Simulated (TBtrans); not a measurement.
# Electron transmission: C₆ chain between two Mo chains

The transmission of a C₆ chain between two Mo chains, at zero bias (PBEsol in SIESTA and TBtrans, SZP basis). The grey steps count the channels that the perfect lead has open at each energy, the most that could pass. The atoms stand where they were built, without relaxation. Both spins are treated alike.

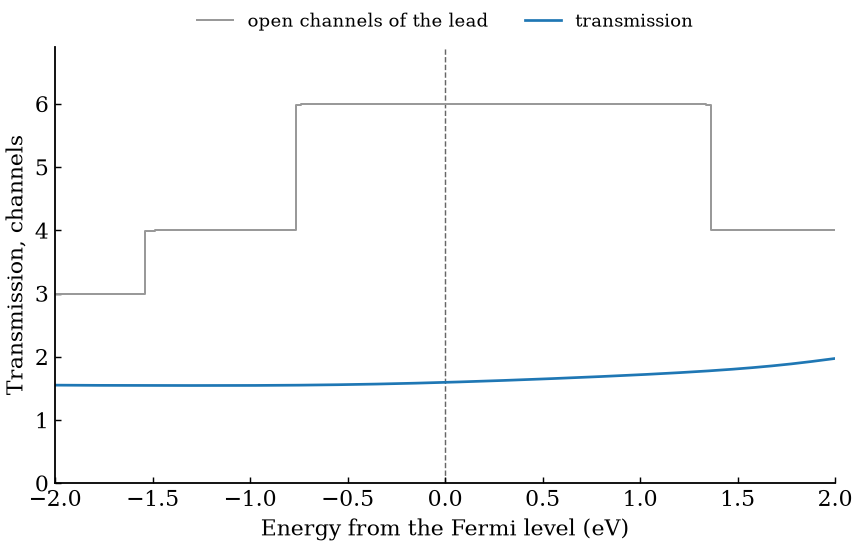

At the Fermi level the lead offers six channels for each spin, of which 1.59 get through. That makes a conductance of 1.59 G₀ (G₀ = 2e²/h). The leads are straight, evenly spaced chains, which a free chain of such atoms needn't be.

Unless a measurement is named, the values are calculated.

Measured cost: 2.2 s on 2 MPI ranks of Arm Neoverse V1, shared host (TBtrans, transmission, PBEsol, Mo2C, 18 atoms, k-mesh 1×1×2, basis SZP, transverse mesh 1×1). The earlier runs whose files it reads are not counted.
